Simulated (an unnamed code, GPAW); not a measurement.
**A Ga chain with one P atom in line: relaxation, then transmission at several levels**

Aim: the conductance of a Ga chain with one P atom in line after relaxation, and whether geometry, basis or functional moves it most.

Method: unnamed-code plane waves; relaxation of the junction with the lead ends held, in the first sound run; inputs show where later runs differ, in GPAW 26.7.0 and the unnamed code.

### 1. The structure

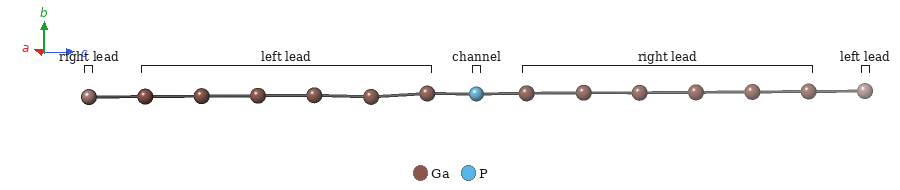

Start, viewed from the side, with the c axis across the page; gallium brown, phosphorus blue. Some periodic images of atoms are drawn too.

The cell holds 13 atoms: 12 Ga and 1 P. Cell: a = 9.000 Å, b = 9.000 Å, c = 32.572 Å, α = 90.0°, β = 90.0°, γ = 90.0°. Regions: left lead, 6 atoms (6 Ga); channel, 1 atom (1 P); right lead, 6 atoms (6 Ga). Vacuum lies along a and b. The structure is stacked along c, and the current runs across the ab planes.

### 2. Relaxing the atoms

Transmission follows bond lengths closely, so the atoms between the held lead ends are relaxed first, from a slightly shaken start that lets symmetry break.

Contents of input.yaml:

```yaml
crystal:
  lattice:
    - [9.0, 0.0, 0.0]
    - [0.0, 9.0, 0.0]
    - [0.0, 0.0, 32.5716]
  atoms:
    - { symbol: Ga, position: [0.5, 0.5, 0.0391445308] }
    - { symbol: Ga, position: [0.5, 0.5, 0.1174335925] }
    - { symbol: Ga, position: [0.5, 0.5, 0.1957226541] }
    - { symbol: Ga, position: [0.5, 0.5, 0.2740117157] }
    - { symbol: Ga, position: [0.5060891885, 0.4897388936, 0.3531832001] }
    - { symbol: Ga, position: [0.5002321241, 0.5043941667, 0.430945022] }
    - { symbol: P, position: [0.5060908621, 0.5001058125, 0.499524528] }
    - { symbol: Ga, position: [0.5019349497, 0.5014403562, 0.5690814949] }
    - { symbol: Ga, position: [0.4991756539, 0.5023981356, 0.6483479313] }
    - { symbol: Ga, position: [0.5, 0.5, 0.7259882843] }
    - { symbol: Ga, position: [0.5, 0.5, 0.8042773459] }
    - { symbol: Ga, position: [0.5, 0.5, 0.8825664075] }
    - { symbol: Ga, position: [0.5, 0.5, 0.9608554692] }
kpoints:
  mp_grid: { grid: [1, 1, 3] }
hamiltonian:
  xc: pbe
scf:
  occupations: { method: fermi_dirac, width: 0.1 }
relax:
  f_tol: 0.03
  max_steps: 80
  constraints: [{ sites: [0, 1, 2, 3, 9, 10, 11, 12] }]
```

Started as:

```sh
> dft run input.yaml --threads 4 --pin off --max-ram 8192MiB --backend cpu --events-out ev --progress --plain --runs-dir out
```

Numbers of over 12 decimals in the logs are rounded to 6 here.

The log of the run:

```text
Engine: dft, x86_64-unknown-linux-gnu
Pseudopotentials: kind: paw
Pseudopotential: Ga, paw, valence charge 13, recommended cutoff 420 eV (normal), Ga.paw
Pseudopotential: P, paw, valence charge 5, recommended cutoff 420 eV (normal), P.paw
Functional definition: PBE
  parameter kappa = 0.804
  parameter beta = 0.066725
  exchange = pbe_x(kappa = kappa, mu = beta*pi^2/3)
  correlation = pbe_c(beta = beta)
Crystal: 13 atoms, lattice volume = 2638.300 Å³
Basis set: ecut = 420 eV, 51505 PW (Γ), exchange–correlation on 128×128×450 points (8 copies of the dense FFT grid, shifted against one another)
Bands: 97, of which v1, the nominal top of the filled ones, is band 81 counted from 1 (80 counted from 0)
Symmetry: 1 space group operations
Space group: P1 (ITA 1), of the structure as read, at distance tolerance 1.4e-4 Å
k-points: 2 of 3 (time reversal used)
Non-local potential: Ga, projectors of the file, l = 0: 2, l = 1: 2, l = 2: 3, l = 3: 1
Non-local potential: P, projectors of the file, l = 0: 2, l = 1: 2, l = 2: 2
PAW form: soft (Blöchl's): semilocal exchange-correlation on the pseudo side does not see the compensation charge
PAW one-centre angular grid: Ga, 590 points (default); XC on 64 Gauss nodes
PAW one-centre angular grid: P, 110 points (default); XC on 64 Gauss nodes
Initial density: superposition of atomic densities (neutral atoms: chi_scale 0, normalization atom), corrected by the library's trained network
Initial wavefunctions: pseudopotential atomic-orbital guess
Functional: x = pbe(κ = 0.804, μ = 0.219515), c = pbe(β = 0.066725)
SCF iter   1: F=—  HF=-46135.949618 eV  |F-HF|=—  |Δ(HF+E_count)|=         —  Δρ=1.50e-3  dr2=5.93e-1  ethr=1.77e-3  ⟨swp⟩=6.5  Hψ=682  notcnv=0
preconditioner: auto → LDOS  [metal: Δε(μ)=0.099 eV  Ē_g=13.579 eV  σ=0.100 eV  W_gap=0.23  n_scr=244 (ndim 8)  ℏωp=9.2 eV  f_vac=0.738  D(μ)=22.45/eV (n_scr^D=84)  β→1.0]
SCF iter   2: F=—  HF=-46135.934962 eV  |F-HF|=—  |Δ(HF+E_count)|=   1.47e-2  Δρ=7.13e-4  dr2=3.41e-2  ethr=3.68e-4  ⟨swp⟩=2.5  Hψ=264  notcnv=0
SCF iter   3: F=—  HF=-46135.932912 eV  |F-HF|=—  |Δ(HF+E_count)|=   2.05e-3  Δρ=4.00e-4  dr2=1.59e-2  ethr=2.12e-5  ⟨swp⟩=2.0  Hψ=374  notcnv=0
SCF iter   4: F=—  HF=-46135.931306 eV  |F-HF|=—  |Δ(HF+E_count)|=   1.61e-3  Δρ=2.12e-4  dr2=3.54e-3  ethr=9.87e-6  ⟨swp⟩=2.0  Hψ=356  notcnv=0
SCF iter   5: F=—  HF=-46135.930838 eV  |F-HF|=—  |Δ(HF+E_count)|=   4.68e-4  Δρ=1.48e-4  dr2=1.22e-3  ethr=2.20e-6  ⟨swp⟩=2.0  Hψ=363  notcnv=0
SCF iter   6: F=—  HF=-46135.930566 eV  |F-HF|=—  |Δ(HF+E_count)|=   2.72e-4  Δρ=4.89e-5  dr2=1.91e-4  ethr=7.59e-7  ⟨swp⟩=2.0  Hψ=362  notcnv=0
SCF iter   7: F=—  HF=-46135.930566 eV  |F-HF|=—  |Δ(HF+E_count)|=   4.70e-7  Δρ=2.38e-5  dr2=4.60e-5  ethr=1.19e-7  ⟨swp⟩=2.0  Hψ=240  notcnv=0
SCF iter   8: F=-46135.930562 eV  HF=-46135.930569 eV  |F-HF|=6.91e-6  |Δ(HF+E_count)|=   3.49e-6  Δρ=1.11e-5  dr2=1.16e-5  ethr=1.40e-8  ⟨swp⟩=5.0  Hψ=595  notcnv=0
SCF 1 converged in 8 iterations: F = -46135.930562 eV  dr2 = 1.16e-5
  greatest PAW one-centre occupation: 0.995 electrons in one spin orbital (limit 2), on the Ga atom at site 7 (counted from 0), in its partial waves of l = 2
relax step   1: F+E_penalty+E_count = -46135.93056244 eV  Δ(F+E_penalty+E_count) = +0.000e0 eV  max|allowed force component| = 6.629e-1 eV/Å  Δτ_max = 0.0000 Å  (8 SCF iters, dr2 threshold 2.25e-5 eV, accepted)
Initial density: handed on by an earlier stage of this run
Initial wavefunctions: those handed on with the density
iter 1 solved again at ethr=4.64e-5 eV; its pass at ethr=3.10e-3 eV (dr2=7.47e-2 eV) is discarded
SCF iter   1: F=—  HF=-46136.018302 eV  |F-HF|=—  |Δ(HF+E_count)|=         —  Δρ=8.09e-4  dr2=7.17e-2  ethr=4.64e-5  ⟨swp⟩=2.0  Hψ=562  notcnv=0
preconditioner: auto → LDOS  [metal: Δε(μ)=0.079 eV  Ē_g=13.500 eV  σ=0.100 eV  W_gap=0.19  n_scr=244 (ndim 8)  ℏωp=9.2 eV  f_vac=0.740  D(μ)=22.47/eV (n_scr^D=84)  β→1.0]
SCF iter   2: F=—  HF=-46136.013509 eV  |F-HF|=—  |Δ(HF+E_count)|=   4.79e-3  Δρ=4.23e-4  dr2=7.61e-3  ethr=4.45e-5  ⟨swp⟩=2.0  Hψ=349  notcnv=0
SCF iter   3: F=—  HF=-46136.012469 eV  |F-HF|=—  |Δ(HF+E_count)|=   1.04e-3  Δρ=1.27e-4  dr2=1.05e-3  ethr=4.72e-6  ⟨swp⟩=2.0  Hψ=365  notcnv=0
SCF iter   4: F=—  HF=-46136.012303 eV  |F-HF|=—  |Δ(HF+E_count)|=   1.66e-4  Δρ=4.90e-5  dr2=2.78e-4  ethr=6.50e-7  ⟨swp⟩=2.0  Hψ=364  notcnv=0
SCF iter   5: F=—  HF=-46136.012298 eV  |F-HF|=—  |Δ(HF+E_count)|=   4.96e-6  Δρ=3.55e-5  dr2=7.61e-5  ethr=1.73e-7  ⟨swp⟩=2.0  Hψ=356  notcnv=0
SCF iter   6: F=-46136.012269 eV  HF=-46136.012283 eV  |F-HF|=1.44e-5  |Δ(HF+E_count)|=   1.51e-5  Δρ=1.35e-5  dr2=2.16e-5  ethr=1.71e-8  ⟨swp⟩=5.0  Hψ=715  notcnv=0
SCF 2 converged in 6 iterations: F = -46136.012269 eV  dr2 = 2.16e-5
relax step   2: F+E_penalty+E_count = -46136.01226856 eV  Δ(F+E_penalty+E_count) = -8.171e-2 eV  max|allowed force component| = 3.183e-1 eV/Å  Δτ_max = 0.1683 Å  (6 SCF iters, dr2 threshold 2.75e-5 eV, accepted)
SCF iter   1: F=—  HF=-46136.121708 eV  |F-HF|=—  |Δ(HF+E_count)|=         —  Δρ=7.77e-4  dr2=1.04e-1  ethr=6.19e-4  ⟨swp⟩=5.0  Hψ=374  notcnv=0
preconditioner: auto → LDOS  [metal: Δε(μ)=0.097 eV  Ē_g=13.495 eV  σ=0.100 eV  W_gap=0.23  n_scr=244 (ndim 8)  ℏωp=9.2 eV  f_vac=0.740  D(μ)=21.15/eV (n_scr^D=84)  β→1.0]
SCF iter   2: F=—  HF=-46136.119371 eV  |F-HF|=—  |Δ(HF+E_count)|=   2.34e-3  Δρ=3.54e-4  dr2=2.26e-2  ethr=6.47e-5  ⟨swp⟩=2.0  Hψ=362  notcnv=0
SCF iter   3: F=—  HF=-46136.118413 eV  |F-HF|=—  |Δ(HF+E_count)|=   9.59e-4  Δρ=9.85e-5  dr2=1.61e-3  ethr=1.40e-5  ⟨swp⟩=2.0  Hψ=340  notcnv=0
SCF iter   4: F=—  HF=-46136.118395 eV  |F-HF|=—  |Δ(HF+E_count)|=   1.79e-5  Δρ=7.46e-5  dr2=3.84e-4  ethr=1.00e-6  ⟨swp⟩=2.0  Hψ=365  notcnv=0
SCF iter   5: F=—  HF=-46136.118354 eV  |F-HF|=—  |Δ(HF+E_count)|=   4.08e-5  Δρ=3.17e-5  dr2=9.75e-5  ethr=2.39e-7  ⟨swp⟩=2.0  Hψ=362  notcnv=0
SCF iter   6: F=—  HF=-46136.118346 eV  |F-HF|=—  |Δ(HF+E_count)|=   7.84e-6  Δρ=1.68e-5  dr2=4.79e-5  ethr=6.05e-8  ⟨swp⟩=2.0  Hψ=358  notcnv=0
SCF iter   7: F=—  HF=-46136.118344 eV  |F-HF|=—  |Δ(HF+E_count)|=   1.68e-6  Δρ=5.77e-6  dr2=6.34e-6  ethr=3.93e-9  ⟨swp⟩=4.0  Hψ=758  notcnv=0
SCF iter   8: F=-46136.118344 eV  HF=-46136.118344 eV  |F-HF|=5.89e-7  |Δ(HF+E_count)|=   1.30e-7  Δρ=3.38e-6  dr2=1.06e-6  ethr=3.93e-9  ⟨swp⟩=4.5  Hψ=555  notcnv=0
SCF 3 converged in 8 iterations: F = -46136.118344 eV  dr2 = 1.06e-6
  greatest PAW one-centre occupation: 0.995 electrons in one spin orbital (limit 2), on the Ga atom at site 8 (counted from 0), in its partial waves of l = 2
relax step   3: F+E_penalty+E_count = -46136.11834365 eV  Δ(F+E_penalty+E_count) = -1.061e-1 eV  max|allowed force component| = 4.098e-1 eV/Å  Δτ_max = 0.1967 Å  (8 SCF iters, dr2 threshold 6.33e-6 eV, accepted)
[... from here on, the SCF cycles and remarks between the steps are left out ...]
relax step   4: F+E_penalty+E_count = -46136.23350605 eV  Δ(F+E_penalty+E_count) = -1.152e-1 eV  max|allowed force component| = 3.583e-1 eV/Å  Δτ_max = 0.1950 Å  (6 SCF iters, dr2 threshold 3.87e-5 eV, accepted)
relax step   5: F+E_penalty+E_count = -46136.34151401 eV  Δ(F+E_penalty+E_count) = -1.080e-1 eV  max|allowed force component| = 1.893e-1 eV/Å  Δτ_max = 0.1979 Å  (6 SCF iters, dr2 threshold 9.82e-5 eV, accepted)
relax step   6: F+E_penalty+E_count = -46136.42837304 eV  Δ(F+E_penalty+E_count) = -8.686e-2 eV  max|allowed force component| = 1.772e-1 eV/Å  Δτ_max = 0.1952 Å  (8 SCF iters, dr2 threshold 1.00e-5 eV, accepted)
relax step   7: F+E_penalty+E_count = -46136.48540761 eV  Δ(F+E_penalty+E_count) = -5.703e-2 eV  max|allowed force component| = 2.081e-1 eV/Å  Δτ_max = 0.1953 Å  (8 SCF iters, dr2 threshold 8.76e-6 eV, accepted)
relax step   8: F+E_penalty+E_count = -46136.54399450 eV  Δ(F+E_penalty+E_count) = -5.859e-2 eV  max|allowed force component| = 1.194e-1 eV/Å  Δτ_max = 0.2000 Å  (6 SCF iters, dr2 threshold 3.79e-5 eV, accepted)
relax step   9: F+E_penalty+E_count = -46136.59200805 eV  Δ(F+E_penalty+E_count) = -4.801e-2 eV  max|allowed force component| = 2.810e-1 eV/Å  Δτ_max = 0.1951 Å  (8 SCF iters, dr2 threshold 4.69e-6 eV, accepted)
relax step  10: F+E_penalty+E_count = -46136.63031750 eV  Δ(F+E_penalty+E_count) = -3.831e-2 eV  max|allowed force component| = 4.773e-2 eV/Å  Δτ_max = 0.2000 Å  (6 SCF iters, dr2 threshold 2.60e-5 eV, accepted)
relax step  11: F+E_penalty+E_count = -46136.64228479 eV  Δ(F+E_penalty+E_count) = -1.197e-2 eV  max|allowed force component| = 4.375e-2 eV/Å  Δτ_max = 0.2000 Å  (10 SCF iters, accepted)
relax step  12: F+E_penalty+E_count = -46136.64550991 eV  Δ(F+E_penalty+E_count) = -3.225e-3 eV  max|allowed force component| = 2.430e-2 eV/Å  Δτ_max = 0.1417 Å  (10 SCF iters, accepted)
relax step  13: F+E_penalty+E_count = -46136.64810122 eV  Δ(F+E_penalty+E_count) = -2.591e-3 eV  max|allowed force component| = 1.988e-2 eV/Å  Δτ_max = 0.1388 Å  (9 SCF iters, accepted)
relax step  14: F+E_penalty+E_count = -46136.64879493 eV  Δ(F+E_penalty+E_count) = -6.937e-4 eV  max|allowed force component| = 7.542e-3 eV/Å  Δτ_max = 0.0615 Å  (8 SCF iters, accepted)
SCF iter   1: F=—  HF=-46136.653179 eV  |F-HF|=—  |Δ(HF+E_count)|=         —  Δρ=7.73e-4  dr2=4.06e-2  ethr=3.77e-4  ⟨swp⟩=4.0  Hψ=396  notcnv=0
preconditioner: auto → LDOS  [metal: Δε(μ)=0.098 eV  Ē_g=13.430 eV  σ=0.100 eV  W_gap=0.23  n_scr=244 (ndim 8)  ℏωp=9.2 eV  f_vac=0.734  D(μ)=21.25/eV (n_scr^D=84)  β→1.0]
SCF iter   2: F=—  HF=-46136.653273 eV  |F-HF|=—  |Δ(HF+E_count)|=   9.36e-5  Δρ=4.64e-4  dr2=1.79e-2  ethr=2.52e-5  ⟨swp⟩=2.0  Hψ=387  notcnv=0
SCF iter   3: F=—  HF=-46136.649836 eV  |F-HF|=—  |Δ(HF+E_count)|=   3.44e-3  Δρ=1.43e-4  dr2=2.81e-3  ethr=1.11e-5  ⟨swp⟩=3.0  Hψ=275  notcnv=0
SCF iter   4: F=—  HF=-46136.649545 eV  |F-HF|=—  |Δ(HF+E_count)|=   2.92e-4  Δρ=4.21e-5  dr2=1.92e-4  ethr=1.75e-6  ⟨swp⟩=2.5  Hψ=243  notcnv=0
SCF iter   5: F=—  HF=-46136.649552 eV  |F-HF|=—  |Δ(HF+E_count)|=   7.05e-6  Δρ=1.97e-5  dr2=4.10e-5  ethr=1.19e-7  ⟨swp⟩=2.0  Hψ=284  notcnv=0
SCF iter   6: F=—  HF=-46136.649528 eV  |F-HF|=—  |Δ(HF+E_count)|=   2.35e-5  Δρ=9.69e-6  dr2=8.40e-6  ethr=2.55e-8  ⟨swp⟩=2.0  Hψ=355  notcnv=0
SCF iter   7: F=—  HF=-46136.649528 eV  |F-HF|=—  |Δ(HF+E_count)|=   5.59e-8  Δρ=4.18e-6  dr2=1.71e-6  ethr=5.21e-9  ⟨swp⟩=2.0  Hψ=359  notcnv=0
SCF iter   8: F=—  HF=-46136.649528 eV  |F-HF|=—  |Δ(HF+E_count)|=   2.76e-8  Δρ=1.81e-6  dr2=2.38e-7  ethr=1.06e-9  ⟨swp⟩=2.0  Hψ=290  notcnv=0
SCF iter   9: F=-46136.649528 eV  HF=-46136.649528 eV  |F-HF|=3.73e-8  |Δ(HF+E_count)|=   5.81e-8  Δρ=9.64e-7  dr2=6.57e-8  ethr=6.21e-11  ⟨swp⟩=5.0  Hψ=629  notcnv=0
SCF 15 converged in 9 iterations: F = -46136.649528 eV  dr2 = 6.57e-8
relax step  15: F+E_penalty+E_count = -46136.64952805 eV  Δ(F+E_penalty+E_count) = -7.331e-4 eV  max|allowed force component| = 1.305e-2 eV/Å  Δτ_max = 0.1138 Å  (9 SCF iters, accepted)
SCF converged after 9 iterations
Free energy (F): -46136.649528 eV
Harris-Foulkes:  -46136.649528 eV  (|F-HF|=3.73e-8)
Internal energy: -46135.985775 eV  (E = F + TS)
E sigma→0 (E₀):  -46136.317651 eV
Entropy (-TS):   -0.663754 eV (-51.058 meV/atom)
Fermi energy:    -2.538678 eV
--- Per-component energies (eV) ---
  E_band       = -2385.573500
  E_kinetic    = 1421.371790
  E_local      = -46931.812994  (includes V_loc(G=0)·N_el)
  E_nonlocal   = 5081.415150
  E_hartree    = 21801.614257
  E_xc         = -873.731833
  E_vxc        = -727.308710  (∫ρ·V_xc dr)
  E_paw        = -24370.487982  (= ΣΔE_a)
  E_vpaw       = -4832.466951  (= ΣTr[D̂ρ^β])
  E_aug_tail   = -0.001398  (compensation charges beyond the density's cutoff)
  E_ewald      = -2264.352765
  E_smearing   = -0.663754  (= −TS)
  E_closure    = -0.000000  (closes the sum)
  Σ components = -46136.649528   (vs F -46136.649528, Δ=0.00e0)
--- Forces (eV/Å), atoms counted from 1 ---
  atom   1  Ga    -0.02548844     0.02732363     0.02924329
  atom   2  Ga     0.01891557    -0.01171883     0.07199862
  atom   3  Ga     0.03637720    -0.03447465    -0.23175352
  atom   4  Ga    -0.04865949     0.04234909     0.24384254
  atom   5  Ga     0.00282622     0.00078069     0.00233000
  atom   6  Ga    -0.00711688     0.00281681     0.00509153
  atom   7  P      0.00638921     0.00091052    -0.01305162
  atom   8  Ga    -0.00718166     0.00356862     0.00099204
  atom   9  Ga     0.00425396     0.00640270     0.00450493
  atom  10  Ga     0.02721836    -0.06781333    -0.29819798
  atom  11  Ga    -0.01251390     0.02936169     0.28019698
  atom  12  Ga    -0.01670552     0.04310279    -0.06325932
  atom  13  Ga     0.02177910    -0.04263090    -0.03193152
  max |Σ_I F_I| component: 9.37e-5 eV/Å
--- Relaxed structure (15 steps of the walk, 15 accepted, 0 SCFs on fresh bases) ---
  F+E_penalty+E_count = -46136.64952805 eV   max|allowed force component| = 1.305e-2 eV/Å
  atoms:
    - { symbol: Ga, position: [0.5, 0.5, 0.0391445308] }
    - { symbol: Ga, position: [0.5, 0.5, 0.117434] }
    - { symbol: Ga, position: [0.5, 0.5, 0.1957226541] }
    - { symbol: Ga, position: [0.5, 0.5, 0.2740117157] }
    - { symbol: Ga, position: [0.588397, 0.428678, 0.355347] }
    - { symbol: Ga, position: [0.517942, 0.488881, 0.440827] }
    - { symbol: P, position: [0.609008, 0.423471, 0.503216] }
    - { symbol: Ga, position: [0.516762, 0.491802, 0.564442] }
    - { symbol: Ga, position: [0.455774, 0.609982, 0.645035] }
    - { symbol: Ga, position: [0.5, 0.5, 0.7259882843] }
    - { symbol: Ga, position: [0.5, 0.5, 0.804277] }
    - { symbol: Ga, position: [0.5, 0.5, 0.8825664075] }
    - { symbol: Ga, position: [0.5, 0.5, 0.960855] }
```

Elapsed: 2 min, on 4 threads of Intel Xeon Platinum 8375C at 2.90GHz (Ice Lake), shared host; peak memory 2.7 GiB.

Step by step:

```tsv
step	energy less that of the first step (eV)	largest force component (eV/Å)
1	0.0000	0.6629
2	-0.0817	0.3183
3	-0.1878	0.4098
4	-0.3029	0.3583
5	-0.4110	0.1893
6	-0.4978	0.1772
7	-0.5548	0.2081
8	-0.6134	0.1194
9	-0.6614	0.2810
10	-0.6998	0.0477
11	-0.7117	0.0437
12	-0.7149	0.0243
13	-0.7175	0.0199
14	-0.7182	0.0075
15	-0.7190	0.0131
```

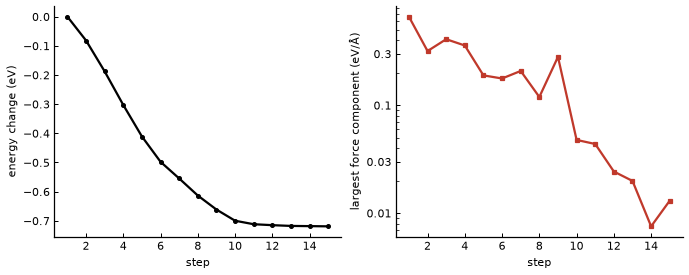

Energy and largest force along the relaxation.

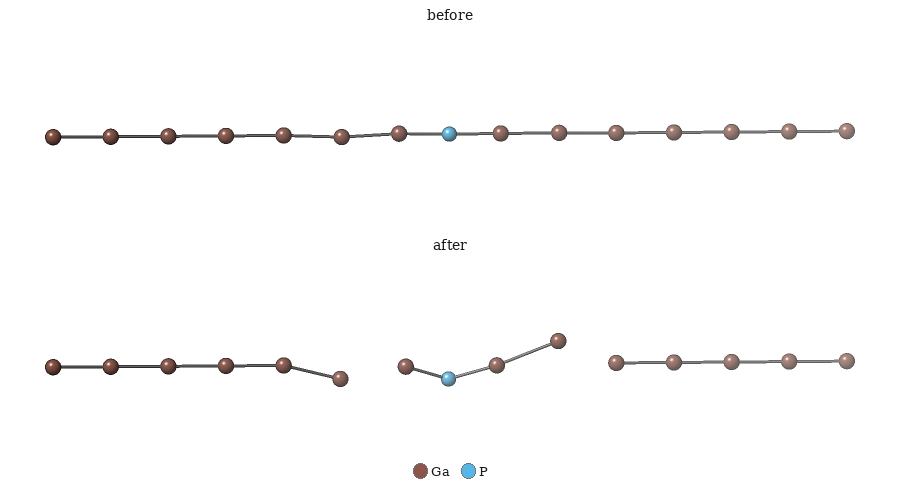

Before and after, at one scale.

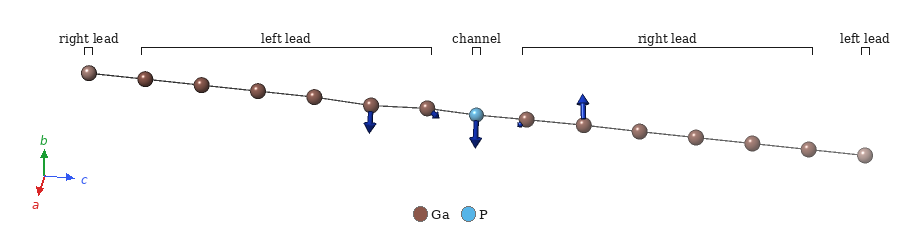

Displacements in the relaxation, exaggerated; the longest in the cell stands for 1.16 Å. Some periodic images of atoms are drawn too.

The atoms that moved most (Å):

```tsv
atom	dx	dy	dz	length
P7	0.926	-0.690	0.120	1.161
Ga9	-0.391	0.968	-0.108	1.050
Ga5	0.741	-0.550	0.070	0.925
Ga6	0.159	-0.140	0.322	0.385
Ga8	0.133	-0.087	-0.151	0.219
```

Final coordinates:

```cif
data_structure
_symmetry_space_group_name_H-M 'P 1'
_symmetry_Int_Tables_number 1
_cell_length_a 9.0000
_cell_length_b 9.0000
_cell_length_c 32.5716
_cell_angle_alpha 90.000
_cell_angle_beta 90.000
_cell_angle_gamma 90.000
_cell_volume 2638.30
loop_
_atom_site_label
_atom_site_type_symbol
_atom_site_fract_x
_atom_site_fract_y
_atom_site_fract_z
_atom_site_occupancy
Ga1 Ga 0.50000 0.50000 0.03914 1
Ga2 Ga 0.50000 0.50000 0.11743 1
Ga3 Ga 0.50000 0.50000 0.19572 1
Ga4 Ga 0.50000 0.50000 0.27401 1
Ga5 Ga 0.58840 0.42868 0.35535 1
Ga6 Ga 0.51794 0.48888 0.44083 1
P7 P 0.60901 0.42347 0.50322 1
Ga8 Ga 0.51676 0.49180 0.56444 1
Ga9 Ga 0.45577 0.60998 0.64503 1
Ga10 Ga 0.50000 0.50000 0.72599 1
Ga11 Ga 0.50000 0.50000 0.80428 1
Ga12 Ga 0.50000 0.50000 0.88257 1
Ga13 Ga 0.50000 0.50000 0.96086 1
```

Numbers from this step:

| Property | Result |
| --- | --- |
| free energy | -46136.6495 eV |
| smearing term TS | 0.6638 eV |
| symmetry operations | 1 |

The relaxation lowered the energy of the cell by 0.719 eV.

(Part 1 of 3 ends here.)

[Logs are printed without paths, hosts, clocks, repeated set-up lines and the standing remarks that a program may print on its own settings, such as how far it seeks lower states.]

[Hosts, paths, dates, database ids (printed as entryN), source tags and the programs' standing remarks are cut or masked in the printed files.]
